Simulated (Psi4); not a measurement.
## Polarizability calculation of GaClF

- system: GaClF, multiplicity 2, SMILES [F][Ga][Cl]
- method: wB97X-D/def2-TZVPP, UKS (Psi4 1.11)

The geometry comes from this level: PBE0-D4/def2-TZVP.

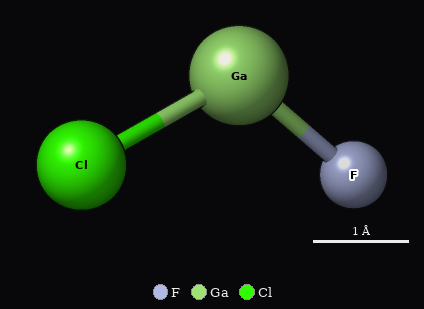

**Figure 1.** The structure (ball-and-stick view, seen at a tilt). Sticks mark near contacts.

### Input file (input.in)
```
memory 1.6 GB

molecule {
  0 2
  F     -2.68548980     0.55916996    -1.42636528
  Ga     0.12547781     1.22756609     0.21202727
  Cl     2.53960294    -1.90919030     1.18920465
  units bohr
  symmetry c1
}

set globals {
  reference            uks
  puream               true
  scf_type             pk
  dft_radial_points    99
  dft_spherical_points 590
  maxiter              150
}

E, wfn = properties('wb97x-d/def2-TZVPP', properties=['dipole_polarizabilities'], return_wfn=True)
```

Launch command:
```bash
psi4 -i input.in -o input.out -n 1
```

### Log
```
Psi4 1.11 release

   => Loading Basis Set <=

    Name: DEF2-TZVPP
    Role: ORBITAL
    Keyword: BASIS

   => WB97X-D: Empirical Dispersion <=

    Chai and Head-Gordon Dispersion Correction

        s6 =       1.000000

         ---------------------------------------------------------
                                   SCF
                              UKS Reference
                        1 Threads,   1525 MiB Core
         ---------------------------------------------------------

  ==> Geometry <==

    Molecular point group: c1
    Full point group: Cs

    Geometry (in Bohr), charge = 0, multiplicity = 2:

       Center              X                  Y                   Z               Mass
    ------------   -----------------  -----------------  -----------------  -----------------
         F           -3.485553691991     0.329165275507    -0.000000000000    18.998403162730
         GA          -0.232664839436     1.000981137099     0.000000000000    68.925573500000
         CL           2.352279399192    -2.151823916923    -0.000000000000    34.968852682000

  Running in c1 symmetry.

  Rotational constants: A =      0.63638  B =      0.10627  C =      0.09106 [cm^-1]
  Rotational constants: A =  19078.12844  B =   3185.91776  C =   2730.02255 [MHz]
  Nuclear repulsion =  237.378679143771194

  Charge       = 0
  Multiplicity = 2
  Electrons    = 57
  Nalpha       = 29
  Nbeta        = 28

  ==> Algorithm <==

  SCF Algorithm Type is PK.
  DIIS enabled.
  MOM disabled.
  Fractional occupation disabled.
  Guess Type is SAD.
  Energy threshold   = 1.00e-06
  Density threshold  = 1.00e-06
  Integral threshold = 1.00e-12

  ==> Primary Basis <==

  Basis Set: DEF2-TZVPP
    Blend: DEF2-TZVPP
    Number of shells: 41
    Number of basis functions: 121
    Number of Cartesian functions: 139
    Spherical Harmonics?: true
    Max angular momentum: 3

  ==> DFT Potential <==

   => LibXC <=

    Version 7.1.2

   => Composite Functional: WB97X-D <=

    wB97X-D Hyb-GGA Exchange-Correlation Functional

    Deriv               =              1
    GGA                 =           TRUE
    Meta                =          FALSE

    Exchange Hybrid     =           TRUE
    MP2 Hybrid          =          FALSE

   => Exchange-Correlation Functionals <=

    1.0000   wB97X-D range-separated functional

   => Exact (HF) Exchange <=

    0.7780            HF,LR [omega = 0.2000]
    0.2220               HF

   => LibXC Density Thresholds  <==

    XC_HYB_GGA_XC_WB97X_D:  1.00E-14

   => Molecular Quadrature <=

    Radial Scheme          =       TREUTLER
    Pruning Scheme         =           NONE
    Nuclear Scheme         =       TREUTLER

    Blocking Scheme        =         OCTREE
    BS radius alpha        =              1
    Pruning alpha          =              1
    Radial Points          =             99
    Spherical Points       =            590
    Total Points           =         165976
    Total Blocks           =           1317
    Max Points             =            256
    Max Functions          =            114
    Weights Tolerance      =       1.00E-15

  ==> Integral Setup <==

  Using in-core PK algorithm.
   Calculation information:
      Number of atoms:                   3
      Number of AO shells:              41
      Number of primitives:             85
      Number of atomic orbitals:       139
      Number of basis functions:       121

      Integral cutoff                 1.00e-12
      Number of threads:                 1

  Performing in-core PK
  Using 81729813 doubles for integral storage.
  We computed 296299 shell quartets total.
  Whereas there are 371091 unique shell quartets.

  Computing range-separated integrals for PK
  We computed 296299 wK shell quartets total.
  Whereas there are 371091 wK unique shell quartets.

  ==> DiskJK: Disk-Based J/K Matrices <==

    J tasked:                  Yes
    K tasked:                  Yes
    wK tasked:                 Yes
    Omega:               2.000E-01
    Memory [MiB]:             1029
    Schwarz Cutoff:          1E-12

  Cached 25.1% of DFT collocation blocks in 0.103 [GiB].

  Minimum eigenvalue in the overlap matrix is 9.2341205841E-03.
  Reciprocal condition number of the overlap matrix is 2.2761076584E-03.
    Using symmetric orthogonalization.

  ==> Pre-Iterations <==

  SCF Guess: Superposition of Atomic Densities via on-the-fly atomic UHF (no occupation information).

   -------------------------
    Irrep   Nso     Nmo
   -------------------------
     A        121     121
   -------------------------
    Total     121     121
   -------------------------

  ==> Iterations <==

                        Total Energy        Delta E     RMS |[F,P]|

   @UKS iter SAD: -2481.22240506397657   -2.48122e+03   0.00000e+00
   @UKS iter   1: -2483.13031949706783   -1.90791e+00   2.67766e-02 ADIIS/DIIS
   @UKS iter   2: -2451.29622168320702    3.18341e+01   9.47253e-02 ADIIS/DIIS
   @UKS iter   3: -2483.86311768530095   -3.25669e+01   2.45638e-02 ADIIS/DIIS
   @UKS iter   4: -2485.03898129603795   -1.17586e+00   8.26366e-04 ADIIS/DIIS
   @UKS iter   5: -2485.04435154940302   -5.37025e-03   5.05296e-04 ADIIS/DIIS
   @UKS iter   6: -2485.04639080202514   -2.03925e-03   1.42549e-04 ADIIS/DIIS
   @UKS iter   7: -2485.04664258403636   -2.51782e-04   6.56000e-05 DIIS
   @UKS iter   8: -2485.04673049104940   -8.79070e-05   4.11996e-05 DIIS
   @UKS iter   9: -2485.04678725446320   -5.67634e-05   1.54181e-05 DIIS
   @UKS iter  10: -2485.04679999023074   -1.27358e-05   4.55636e-06 DIIS
   @UKS iter  11: -2485.04680084839993   -8.58169e-07   1.45809e-06 DIIS
   @UKS iter  12: -2485.04680089830708   -4.99072e-08   4.22181e-07 DIIS
  Energy and wave function converged.

  ==> Post-Iterations <==

   Electrons on quadrature grid:
      Nalpha   =   28.9999983172 ; deviation = -1.683e-06
      Nbeta    =   27.9999984041 ; deviation = -1.596e-06
      Ntotal   =   56.9999967212 ; deviation = -3.279e-06

   @Spin Contamination Metric:   3.011421748E-03
   @S^2 Expected:                7.500000000E-01
   @S^2 Observed:                7.530114217E-01
   @S   Expected:                5.000000000E-01
   @S   Observed:                5.000000000E-01

    Orbital Energies [Eh]
    ---------------------

    Alpha Occupied:

       1A   -372.857491     2A   -101.699346     3A    -46.128480
       4A    -40.859302     5A    -40.857449     6A    -40.855798
       7A    -24.778304     8A     -9.585257     9A     -7.330890
      10A     -7.324184    11A     -7.323771    12A     -5.662368
      13A     -3.942215    14A     -3.937058    15A     -3.933055
      16A     -1.251999    17A     -0.991278    18A     -0.981589
      19A     -0.979490    20A     -0.979205    21A     -0.972564
      22A     -0.912003    23A     -0.577980    24A     -0.505529
      25A     -0.493961    26A     -0.486662    27A     -0.426095
      28A     -0.423502    29A     -0.331782

    Alpha Virtual:

      30A     -0.002114    31A      0.077885    32A      0.097939
      33A      0.205205    34A      0.245703    35A      0.253054
      36A      0.268945    37A      0.269398    38A      0.275909
      39A      0.296793    40A      0.320590    41A      0.389716
      42A      0.436605    43A      0.447056    44A      0.472368
      45A      0.511300    46A      0.522429    47A      0.598657
      48A      0.613417    49A      0.643843    50A      0.688621
      51A      0.756864    52A      0.803884    53A      0.855784
      54A      0.871799    55A      0.884766    56A      0.948422
      57A      0.968608    58A      0.990765    59A      1.007331
      60A      1.018583    61A      1.076168    62A      1.079431
      63A      1.163603    64A      1.168120    65A      1.205250
      66A      1.329551    67A      1.825056    68A      1.830131
      69A      1.908635    70A      1.922438    71A      1.955171
      72A      2.106173    73A      2.127464    74A      2.157858
      75A      2.164663    76A      2.168410    77A      2.189801
      78A      2.193943    79A      2.216320    80A      2.275751
      81A      2.284392    82A      2.315523    83A      2.322403
      84A      2.327287    85A      2.333249    86A      2.409409
      87A      2.454883    88A      2.549455    89A      2.627841
      90A      2.725582    91A      2.834639    92A      3.269364
      93A      3.354927    94A      3.389474    95A      3.438279
      96A      3.541245    97A      3.996202    98A      4.282333
      99A      5.181519   100A      6.981722   101A      6.983486
     102A      6.984134   103A      6.985007   104A      6.994953
     105A      7.003345   106A      7.038442   107A      8.131848
     108A      8.134100   109A      8.212199   110A      8.223176
     111A      8.265471   112A      8.392047   113A      8.400070
     114A      8.601971   115A      8.626485   116A      8.884457
     117A     10.814110   118A     10.823670   119A     11.114042
     120A     24.874378   121A     56.869069

    Beta Occupied:

       1A   -372.856121     2A   -101.697596     3A    -46.127129
       4A    -40.858603     5A    -40.856081     6A    -40.854529
       7A    -24.774504     8A     -9.583485     9A     -7.325702
      10A     -7.322960    11A     -7.322228    12A     -5.659308
      13A     -3.939590    14A     -3.933954    15A     -3.931818
      16A     -1.241995    17A     -0.987210    18A     -0.978533
      19A     -0.977337    20A     -0.975767    21A     -0.969362
      22A     -0.902590    23A     -0.558999    24A     -0.490110
      25A     -0.489500    26A     -0.470508    27A     -0.423047
      28A     -0.418885

    Beta Virtual:

      29A     -0.105107    30A      0.008657    31A      0.085628
      32A      0.109270    33A      0.208033    34A      0.242055
      35A      0.252308    36A      0.268301    37A      0.276109
      38A      0.280880    39A      0.299886    40A      0.325033
      41A      0.394586    42A      0.440585    43A      0.452770
      44A      0.476813    45A      0.512931    46A      0.523066
      47A      0.600276    48A      0.618243    49A      0.650626
      50A      0.691773    51A      0.759006    52A      0.809533
      53A      0.860408    54A      0.876961    55A      0.888558
      56A      0.956227    57A      0.977758    58A      0.997288
      59A      1.013978    60A      1.022423    61A      1.080111
      62A      1.082866    63A      1.167740    64A      1.173846
      65A      1.212007    66A      1.334569    67A      1.827606
      68A      1.832886    69A      1.916353    70A      1.930476
      71A      1.963961    72A      2.108428    73A      2.129793
      74A      2.161870    75A      2.166879    76A      2.171566
      77A      2.193701    78A      2.199469    79A      2.221258
      80A      2.279148    81A      2.290137    82A      2.320524
      83A      2.329784    84A      2.331278    85A      2.339516
      86A      2.415297    87A      2.460986    88A      2.554401
      89A      2.634275    90A      2.732935    91A      2.842161
      92A      3.273085    93A      3.364781    94A      3.392082
      95A      3.443043    96A      3.549221    97A      4.001567
      98A      4.287899    99A      5.185652   100A      6.985285
     101A      6.985542   102A      6.988195   103A      6.990255
     104A      7.002556   105A      7.012064   106A      7.047631
     107A      8.131836   108A      8.134095   109A      8.212633
     110A      8.223771   111A      8.266302   112A      8.397020
     113A      8.404904   114A      8.612400   115A      8.638314
     116A      8.897511   117A     10.814119   118A     10.823876
     119A     11.115569   120A     24.875583   121A     56.872205

    Final Occupation by Irrep:
              A
    DOCC [    28 ]
    SOCC [     1 ]
    NA   [    29 ]
    NB   [    28 ]

  @UKS Final Energy: -2485.04680089830708

   => Energetics <=

    Nuclear Repulsion Energy =            237.3786791437711940
    One-Electron Energy =               -3932.5698202394059990
    Two-Electron Energy =                1294.4544739060772827
    DFT Exchange-Correlation Energy =     -84.3098394935822171
    Empirical Dispersion Energy =          -0.0002942151674175
    VV10 Nonlocal Energy =                  0.0000000000000000
    Total Energy =                      -2485.0468008983075379

  UHF NO Occupations:
  HONO-2 :   27  A 1.9995698
  HONO-1 :   28  A 1.9990593
  HONO-0 :   29  A 1.0000000
  LUNO+0 :   30  A 0.0009407
  LUNO+1 :   31  A 0.0004302
  LUNO+2 :   32  A 0.0000405
  LUNO+3 :   33  A 0.0000403

Computation Completed

Properties will be evaluated at   0.000000,   0.000000,   0.000000 [a0]

Properties computed using the WB97X-D density matrix

 Multipole Moments:

 ------------------------------------------------------------------------------------
     Multipole            Electronic (a.u.)      Nuclear  (a.u.)        Total (a.u.)
 ------------------------------------------------------------------------------------

 L = 1.  Multiply by 2.5417464519 to convert [e a0] to [Debye]
 Dipole X            :         -0.9924544            1.4061565            0.4137021
 Dipole Y            :          3.3043605           -2.5881039            0.7162566
 Dipole Z            :         -0.0000000           -0.0000000           -0.0000000
 Magnitude           :                                                    0.8271475

 ------------------------------------------------------------------------------------

         ---------------------------------------------------------
                       CPSCF Linear Response Solver
         ---------------------------------------------------------

   ==> Requested Responses <==

    Dipole polarizabilities

   ==> Coupled-Perturbed UKS Solver <==

    Maxiter             =         100
    Convergence         =   1.000E-06
    Number of equations =           6
   -----------------------------------------------------
     Iter   Residual RMS      Max RMS  Remain  Time [s]
   -----------------------------------------------------
    Guess      2.384e+00    2.405e+00       3         5
        1      1.066e+00    1.364e+00       3        10
        2      4.833e-01    5.631e-01       3        14
        3      1.928e-01    2.493e-01       3        19
        4      7.321e-02    9.230e-02       3        24
        5      3.216e-02    4.682e-02       3        28
        6      1.346e-02    1.991e-02       3        33
        7      5.197e-03    8.364e-03       3        38
        8      2.016e-03    3.150e-03       3        42
        9      5.965e-04    1.028e-03       3        47
       10      1.631e-04    2.558e-04       3        51
       11      6.760e-05    1.131e-04       3        56
       12      2.169e-05    3.345e-05       2        60
       13      8.376e-06    1.228e-05       2        64
       14      2.460e-06    3.349e-06       2        67
       15      9.327e-07    1.040e-06       1        70
       16      6.760e-07    2.701e-07       0        72
   -----------------------------------------------------

    Solver has converged.

   ==> Response Properties <==

    => Dipole polarizabilities <=

              X          Y          Z
    ----- ---------- ---------- ----------
      X     43.66641   -9.10500   -0.00000
      Y     -9.10500   45.49793   -0.00000
      Z     -0.00000    0.00000   34.33345

	total time  =         92 seconds =       1.53 minutes

    Psi4 run time: 0:01:32.28
```

### Results in brief

```tsv
quantity	value
outcome	converged
total energy	−2485.046801 hartree
dispersion energy	−0.000294 hartree
basis functions	121
⟨S²⟩	0.753
dipole moment	2.10 D
hardware	1 thread of Intel Xeon (Sapphire Rapids), 16 GiB of memory available, shared host
wall time	94 s
peak memory	0.95 GiB
```
